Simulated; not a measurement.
## Run report: LaBi, density-of-states calculation

LaBi (Fm-3m, 2 atoms in the cell), computed with DFT PBE+U by linear response, scalar-relativistic, plane waves, PAW, no spin polarisation.

It belongs to a series of runs on one base structure; here: U by linear-response. Figures and captions count atoms from 1; the log counts them from 0 in places.

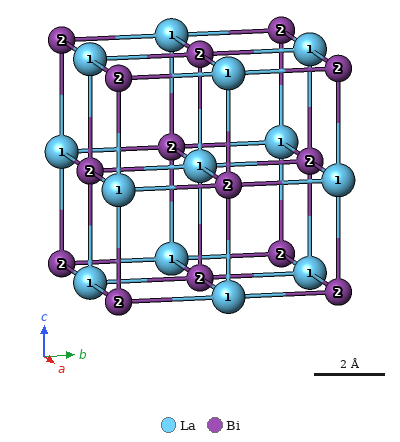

*The input geometry (ball-and-stick view of the cell 4 times as large as that of the calculation, set on its symmetry axes, seen slightly off an axis; atoms are numbered from 1 in the order of the input).*

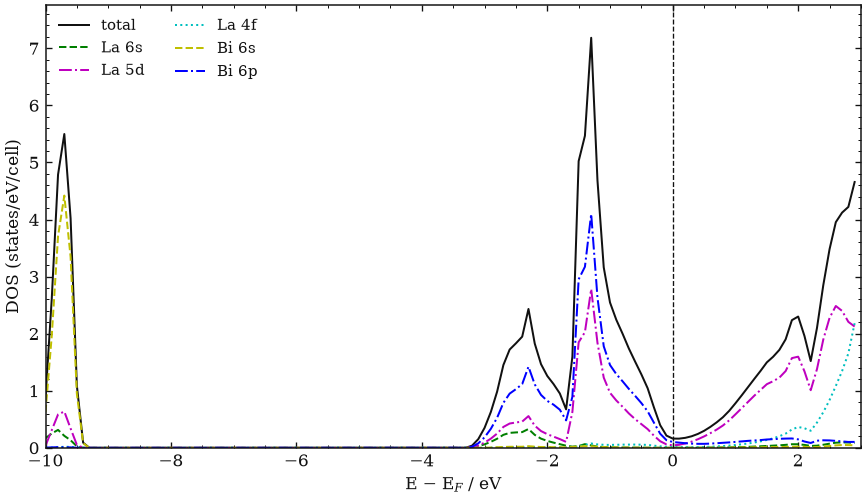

*Density of states (projected on Löwdin-orthogonalised atomic shells), with energies from the Fermi level.*

There are states at the Fermi level: a metal at this level of theory.

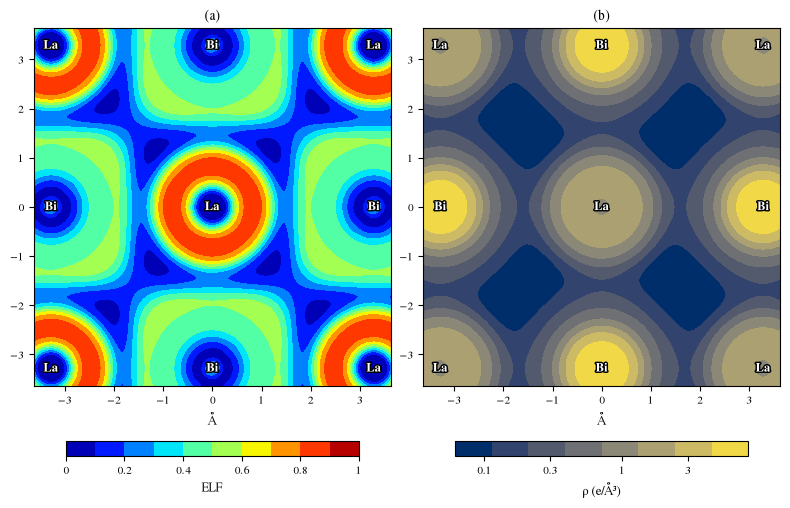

*(a) electron localisation function; (b) valence charge density (pseudo) on the (100) plane of the conventional cell.*

The section cuts through La and Bi sites. La–Bi (3.28 Å): the density is about 0.2 e/Å³ at the midpoint; the ELF peaks at about 0.50 in the valence shell of Bi, 1.3 Å from its nucleus, and drops to about 0.20 between the two atoms (no localised pair between them). Away from the nuclei the density in this plane falls to 0.06 e/Å³ at its lowest. The strong features right at La lie inside the PAW spheres (semicore, d or f shells) and say nothing about bonding. The fields are those of the smooth PAW valence density.

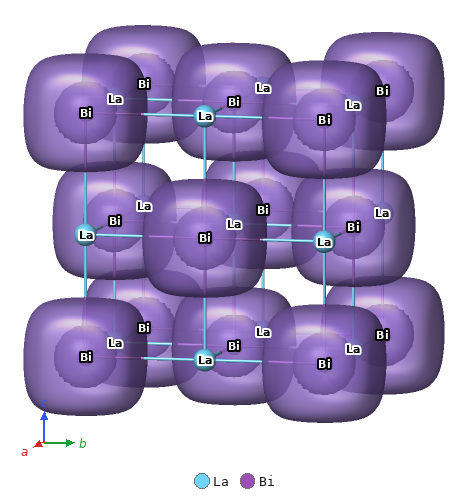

*Isosurface of the electron localisation function at 0.4 (purple), seen slightly off an axis. Core shells and regions of very low density are left out. Sticks mark near contacts. The outline is the cell set on symmetry axes.*

Along the contacts the grid gives the following. La–Bi (3.28 Å): the ELF peaks at about 0.50 in the valence shell of Bi, 1.3 Å from its nucleus, and drops to about 0.20 between the two atoms (no shared electron pair).

These pictures come from the run below.

Input file
```yaml
crystal:
  lattice:
    - [0.0, 3.2824999531, 3.2824999531]
    - [3.2824999531, 0.0, 3.2824999531]
    - [3.2824999531, 3.2824999531, 0.0]
  atoms:
    - { symbol: La, position: [0.5, 0.5, 0.5] }
    - { symbol: Bi, position: [0.0, 0.0, 0.0] }
basis:
  ecutwfc: 420
  ecutrho_ratio: 4
kpoints:
  mp_grid: { grid: [6, 6, 6] }
hamiltonian:
  xc: pbe
  hubbard:
    sites: [{ species: La, l: f, u_eff: linear-response }]
    lr: { qmesh: [1, 1, 1] }
scf:
  occupations: { method: gaussian, width: 0.05 }
output:
  forces: true
  stress: true
  eigenvalues: true
  populations: true
  hubbard: { sites: [{ species: La, l: f }] }
  dos: { projected: true, de: 0.02 }
  write_density: true
  write_potential: true
  elf: true
  volumetric_format: npy
```

Launch command:
```bash
dft run input.yaml --threads 4 --pin off --max-ram 6144MiB --backend cpu --events-out ev --progress --plain --runs-dir out
```

Output
```
Warning: output.stress: scf.convergence.dr2_threshold = 1e-7 eV (the SCF's general default) is looser than the 2e-10 eV advised for a printed stress (1e-10 eV for each atom of the cell: 2). What an SCF threshold leaves in a stress goes as its square root, and in the free energy as the threshold itself, and one threshold admits the most on a small cell: of the crystals measured, under no hybrid functional and no lock of the moments, on runs that ended without the residual-converged pass, on stresses that held no estimate of that error, the worst erred by over 100 MPa in a component at 1e-7 eV an atom and by under 5 at 1e-10. Set scf.convergence.dr2_threshold to 2e-10 eV or tighter. The threshold is an SCF's pass mark: one that does not reach it within its budget of iterations ends unconverged, or closes short of it on a stop that the run arms, and scf.convergence.dr2_threshold's page says what that costs each kind of run
La: projections on atomic orbitals take those of the free atom [Kr 4d10] 4f0 5s2 5p6 5d1 6s2, of charge +0.00 (hamiltonian.pseudopotentials.projection_atoms); the dataset's partial waves leave at most 1.9e-5 of an orbital's norm unspanned inside its sphere
Bi: projections on atomic orbitals take those of the free atom [Xe 4f14] 5d10 6s2 6p3, of charge +0.00 (hamiltonian.pseudopotentials.projection_atoms); the dataset's partial waves leave at most 4.7e-5 of an orbital's norm unspanned inside its sphere
Engine: dft, aarch64-unknown-linux-gnu
Pseudopotentials: kind: paw
Pseudopotential: La, paw, valence charge 11, recommended cutoff 420 eV (normal), La.paw
Pseudopotential: Bi, paw, valence charge 15, recommended cutoff 420 eV (normal), Bi.paw
Functional definition: PBE
  parameter kappa = 0.804
  parameter beta = 0.06672455060314922
  exchange = pbe_x(kappa = kappa, mu = beta*pi^2/3)
  correlation = pbe_c(beta = beta)
davidson cushion auto → on  (block headroom 4 < Hubbard manifold empty extent 7; pin scf.eigensolver.cushion to override)
LR-U cycle 1: input U_eff = [0.000] eV
Crystal: 2 atoms, lattice volume = 70.737 Å³
Basis set: ecut = 420 eV, 1411 PW (Γ), exchange–correlation on 64×64×64 points (8 copies of the dense FFT grid, shifted against one another)
Bands: 17, of which v1, the nominal top of the filled ones, is band 13 counted from 1 (12 counted from 0)
Symmetry: 48 space group operations
Space group: Fm-3m (ITA 225), of the structure as read, at distance tolerance 4.1e-5 Å
k-points: 16 of 216
Non-local potential: La, projectors of the file, l = 0: 3, l = 1: 2, l = 2: 2, l = 3: 3
Non-local potential: Bi, projectors of the file, l = 0: 2, l = 1: 2, l = 2: 2, l = 3: 2
PAW form: soft (Blöchl's): semilocal exchange-correlation on the pseudo side does not see the compensation charge
PAW one-centre angular grid: La, 590 points (default); XC on 64 Gauss nodes
PAW one-centre angular grid: Bi, 590 points (default); XC on 64 Gauss nodes
Initial density: superposition of atomic densities (chi_scale 0.1, normalization cell, long waves kept (reshape's long-wave potential 0.00 eV rms))
Initial wavefunctions: pseudopotential atomic-orbital guess
Functional: x = pbe(κ = 0.804, μ = 0.2195149727645171), c = pbe(β = 0.06672455060314922)
iter 1 solved again at ethr=5.55e-3 eV; its pass at ethr=1.00e-1 eV (dr2=1.44e0 eV) is discarded
SCF iter   1: F=—  HF=-18649.140301 eV  |F-HF|=—  |Δ(HF+E_count)|=         —  Δρ=3.12e-2  dr2=1.35e0  ethr=5.55e-3  ⟨swp⟩=3.8  Hψ=1479  notcnv=0
preconditioner: auto → none  [insulator: Δε(μ)=0.328 eV  Ē_g=14.702 eV  σ=0.050 eV  W_gap=0.62  n_scr=14 (ndim 8)  ℏωp=21.6 eV  f_vac=0.000  D(μ)=1.77/eV (n_scr^D=14)  ε∞_Penn≈3.2]
SCF iter   2: F=—  HF=-18648.840603 eV  |F-HF|=—  |Δ(HF+E_count)|=   3.00e-1  Δρ=1.62e-2  dr2=3.45e-1  ethr=5.20e-3  ⟨swp⟩=6.3  Hψ=1047  notcnv=0  defer=2
iter 3 solved again at ethr=1.14e-4 eV; its pass at ethr=1.33e-3 eV (dr2=2.97e-2 eV) is discarded
SCF iter   3: F=—  HF=-18648.745122 eV  |F-HF|=—  |Δ(HF+E_count)|=   9.55e-2  Δρ=7.44e-3  dr2=2.97e-2  ethr=1.14e-4  ⟨swp⟩=3.4  Hψ=1562  notcnv=0
SCF iter   4: F=—  HF=-18648.749079 eV  |F-HF|=—  |Δ(HF+E_count)|=   3.96e-3  Δρ=1.50e-3  dr2=2.85e-3  ethr=1.14e-4  ⟨swp⟩=5.9  Hψ=868  notcnv=0  defer=18
SCF iter   5: F=—  HF=-18648.748395 eV  |F-HF|=—  |Δ(HF+E_count)|=   6.84e-4  Δρ=8.00e-4  dr2=4.98e-4  ethr=1.09e-5  ⟨swp⟩=5.8  Hψ=926  notcnv=0  defer=1
SCF iter   6: F=—  HF=-18648.748202 eV  |F-HF|=—  |Δ(HF+E_count)|=   1.93e-4  Δρ=2.56e-4  dr2=4.71e-5  ethr=1.91e-6  ⟨swp⟩=3.6  Hψ=714  notcnv=0
SCF iter   7: F=—  HF=-18648.748192 eV  |F-HF|=—  |Δ(HF+E_count)|=   1.05e-5  Δρ=2.01e-5  dr2=2.14e-7  ethr=1.81e-7  ⟨swp⟩=4.9  Hψ=768  notcnv=0
SCF iter   8: F=—  HF=-18648.748193 eV  |F-HF|=—  |Δ(HF+E_count)|=   6.84e-7  Δρ=1.93e-5  dr2=3.31e-7  ethr=8.21e-10  ⟨swp⟩=5.9  Hψ=1038  notcnv=0
SCF iter   9: F=—  HF=-18648.748192 eV  |F-HF|=—  |Δ(HF+E_count)|=   1.15e-7  Δρ=3.61e-6  dr2=1.52e-8  ethr=8.21e-10  ⟨swp⟩=3.7  Hψ=658  notcnv=0
SCF iter  10: F=—  HF=-18648.748192 eV  |F-HF|=—  |Δ(HF+E_count)|=   1.11e-9  Δρ=1.24e-6  dr2=2.26e-9  ethr=5.83e-11  ⟨swp⟩=5.0  Hψ=772  notcnv=0
SCF iter  11: F=—  HF=-18648.748192 eV  |F-HF|=—  |Δ(HF+E_count)|=  5.06e-10  Δρ=6.04e-7  dr2=6.85e-10  ethr=8.69e-12  ⟨swp⟩=3.0  Hψ=577  notcnv=0
SCF iter  12: F=—  HF=-18648.748192 eV  |F-HF|=—  |Δ(HF+E_count)|=  1.16e-10  Δρ=1.96e-7  dr2=3.23e-11  ethr=2.64e-12  ⟨swp⟩=4.8  Hψ=674  notcnv=0
SCF iter  13: F=-18648.748192 eV  HF=-18648.748192 eV  |F-HF|=7.28e-12  |Δ(HF+E_count)|=  1.46e-11  Δρ=3.01e-8  dr2=1.04e-12  ethr=1.00e-12  ⟨swp⟩=2.3  Hψ=552  notcnv=0
SCF 1 converged in 13 iterations: F = -18648.748192 eV  dr2 = 1.04e-12
  greatest PAW one-centre occupation: 0.986 electrons in one spin orbital (limit 2), on the Bi atom at site 1 (counted from 0), in its partial waves of l = 2
LR-U reference ψ shed before the perturbed-orbit SCFs — 0.01 GiB of wavefunction and exchange-operator storage released
NSCF: frozen V_eff on 16 k-points
NSCF: frozen V_eff on 16 k-points
DFPT response loops at q = (0, 0, 0) (fractional): preconditioner auto → Kerker (q_TF=auto, 2.309 Å⁻¹) (partly filled bands, converged f_vac=0.000); β = 1.00, the filter's whole step (`scf.mixing.beta` (0.50) is not read by the response loops under this deck's `scf.mixing.preconditioner`; to damp them name `kerker` or `kerker_dos`, under which they read `scf.mixing.beta`, and type it under 1.00, their step now; both keys bind the ground state too); Broyden in place of MSR1
LR-U cycle 1: largest |computed − input| of the U and V asked for = 3.3842 eV
LR-U result after 1 cycle(s), on the 1×1×1 q mesh at shift [0, 0, 0]:
  orbit [0]: n₀ = 0.1734, χ₀ = -0.1010 eV⁻¹, χ = -0.0752 eV⁻¹, U = 3.384 eV (written back: yes)
  q = [0.0000, 0.0000, 0.0000], weight 1.0000: sites [0] shifted on 16 pairs of k-points with 17 bands, 6 passes, the loops' stops and last bands leave some 1.4e-5 eV⁻¹ in χ
SCF iter   1: F=—  HF=-18648.899316 eV  |F-HF|=—  |Δ(HF+E_count)|=         —  Δρ=3.13e-2  dr2=1.09e0  ethr=3.10e-3  ⟨swp⟩=4.1  Hψ=1137  notcnv=0
preconditioner: auto → none  [insulator: Δε(μ)=0.363 eV  Ē_g=15.890 eV  σ=0.050 eV  W_gap=0.52  n_scr=14 (ndim 8)  ℏωp=21.6 eV  f_vac=0.000  D(μ)=1.65/eV (n_scr^D=14)  ε∞_Penn≈2.9]
SCF iter   2: F=—  HF=-18648.575735 eV  |F-HF|=—  |Δ(HF+E_count)|=   3.24e-1  Δρ=1.22e-2  dr2=1.66e-1  ethr=3.10e-3  ⟨swp⟩=3.3  Hψ=724  notcnv=0  defer=1
SCF iter   3: F=—  HF=-18648.539548 eV  |F-HF|=—  |Δ(HF+E_count)|=   3.62e-2  Δρ=6.23e-3  dr2=1.85e-2  ethr=6.39e-4  ⟨swp⟩=4.8  Hψ=663  notcnv=0  defer=1
SCF iter   4: F=—  HF=-18648.542214 eV  |F-HF|=—  |Δ(HF+E_count)|=   2.67e-3  Δρ=1.09e-3  dr2=6.56e-4  ethr=7.12e-5  ⟨swp⟩=2.9  Hψ=489  notcnv=0  defer=1
SCF iter   5: F=—  HF=-18648.542396 eV  |F-HF|=—  |Δ(HF+E_count)|=   1.82e-4  Δρ=1.49e-4  dr2=9.22e-6  ethr=2.52e-6  ⟨swp⟩=2.2  Hψ=536  notcnv=0  defer=1
SCF iter   6: F=—  HF=-18648.542420 eV  |F-HF|=—  |Δ(HF+E_count)|=   2.45e-5  Δρ=1.81e-5  dr2=2.11e-7  ethr=3.55e-8  ⟨swp⟩=2.0  Hψ=459  notcnv=0  defer=1
SCF iter   7: F=-18648.542420 eV  HF=-18648.542420 eV  |F-HF|=3.64e-11  |Δ(HF+E_count)|=   7.63e-8  Δρ=3.34e-6  dr2=3.99e-9  ethr=3.85e-10  ⟨swp⟩=12.5  Hψ=2507  notcnv=0
SCF 2 converged in 7 iterations: F = -18648.542420 eV  dr2 = 3.99e-9
SCF converged after 7 iterations
Free energy (F): -18648.542420 eV
Harris-Foulkes:  -18648.542420 eV  (|F-HF|=3.64e-11)
Internal energy: -18648.540398 eV  (E = F + TS)
E sigma→0 (E₀):  -18648.541409 eV
Entropy (-TS):   -0.002023 eV (-1.011 meV/atom)
Fermi energy:    10.277384 eV
--- Per-component energies (eV) ---
  E_band       = -143.054356
  E_kinetic    = 496.876837
  E_local      = -1935.054918  (includes V_loc(G=0)·N_el)
  E_nonlocal   = 650.981836
  E_hartree    = 642.622039
  E_xc         = -290.786736
  E_vxc        = -292.296211  (∫ρ·V_xc dr)
  E_hubbard    = 0.140575  (on-site DFT+U / exact-exchange correction)
  E_vhub       = 0.139496  (the Hubbard potential's part of the band-sum identity)
  E_paw        = -16079.173507  (= ΣΔE_a)
  E_vpaw       = -348.946456  (= ΣTr[D̂ρ^β])
  E_aug_tail   = -0.000447  (compensation charges beyond the density's cutoff)
  E_ewald      = -2134.146076
  E_smearing   = -0.002023  (= −TS)
  E_closure    = 0.000000  (closes the sum)
  Σ components = -18648.542420   (vs F -18648.542420, Δ=0.00e0)
--- Forces (eV/Å), atoms counted from 1 ---
  atom   1  La     0.00000000    -0.00000000     0.00000000
  atom   2  Bi    -0.00000000     0.00000000    -0.00000000
  max |Σ_I F_I| component: 1.14e-29 eV/Å
--- Stress (GPa, compression-positive) ---
        2.542813      -0.000000       0.000000
       -0.000000       2.542813      -0.000000
        0.000000      -0.000000       2.542813
  P = ⅓ Tr σ = 2.5428 GPa (25.428 kbar)
--- Band table (eV; the first three rows and the last of 16) ---
  k-point 0: bands = ["-22.6446", "-11.3864", "-11.3864", "-11.3340", "-11.3340", "-11.3340", "-6.2310", "-6.2310", "-6.2310", "-0.1597", "10.8891", "10.8891", "10.8891", "11.4722", "11.4722", "11.4722", "12.2383"]
  k-point 1: bands = ["-22.6406", "-11.3911", "-11.3911", "-11.3339", "-11.3325", "-11.3325", "-6.3188", "-6.2216", "-6.2216", "0.0858", "9.2581", "9.8881", "9.8881", "11.7702", "11.8279", "11.8279", "13.1588"]
  k-point 2: bands = ["-22.6326", "-11.4009", "-11.4009", "-11.3337", "-11.3290", "-11.3290", "-6.4822", "-6.2027", "-6.2027", "0.6103", "7.6288", "8.9551", "8.9551", "12.2472", "12.5772", "12.5772", "13.5605"]
  k-point 15: bands = ["-22.6257", "-11.3923", "-11.3753", "-11.3344", "-11.3266", "-11.3224", "-6.4102", "-6.3466", "-6.3145", "0.4485", "8.7157", "8.8522", "9.0774", "11.6690", "13.0998", "13.4799", "13.5149"]
Occupation matrices written to [file]
--- Löwdin populations: 2 sites ---
  site symbol       q [e]
     0     La     10.6384
     1     Bi     15.3322
  spilling = 0.001132 (of n_electrons = 26.000000)
--- Occupation matrices: 1 shell (run DFT+U table (all-electron-ortho-atomic); ε = 2.44e-4) ---
  La0 f_4F: site group Oh (m-3m)
  La0 f_4F -      Tr n = 0.0419  λ = 0.001 0.004 0.004 0.004 0.009 0.009 0.009  [xyz 1.00 (A2u 1.00) A2u(1.00) | 3× z(x2-y2) 0.33 (T2u 1.00) T2u(1.00) | 3× z3 0.33 (T1u 1.00) T1u(1.00)]
  Tr n, λ and their labels are of the run-group-symmetrised matrices; stabiliser: 96 of 96 elements of G0×{1,Θ} (closed), max defect 3.9e-17 at τ = 5.2e-5
```

File populations.tsv
```
# site	symbol	l	j	q
# orbitals = lowdin
# n_electrons = 26.000000
# spilling = 0.001132
# projection_atom_La: [Kr 4d10] 4f0 5s2 5p6 5d1 6s2
# projection_atom_Bi: [Xe 4f14] 5d10 6s2 6p3
0	La	0_5S	-	1.952915
0	La	0_6S	-	0.436376
0	La	1_5P	-	5.972766
0	La	2_5D	-	2.184800
0	La	3_4F	-	0.091553
1	Bi	0_6S	-	1.662600
1	Bi	1_6P	-	3.681830
1	Bi	2_5D	-	9.987738
```

Summary

| quantity | value |
| --- | --- |
| outcome | converged |
| space group (tolerance 0.01 Å) | Fm-3m (225) |
| electrons treated | 26 |
| free energy | −18648.5424 eV |
| Fermi energy | 10.277 eV |
| gap on the k-point mesh | none (metallic) |
| pressure | 2.54 GPa |
| largest force (length of the vector) | under 0.001 eV/Å |
| hardware | 4 threads of Arm Neoverse V1, 24 GiB of memory available, shared host |
| wall time | 4.3 s (CPU time 15 s) |
| peak memory | 0.43 GiB |

Remarks

The program warns: the SCF threshold is looser than advised for the printed stress. Spin–orbit coupling is left out, which matters for Bi.
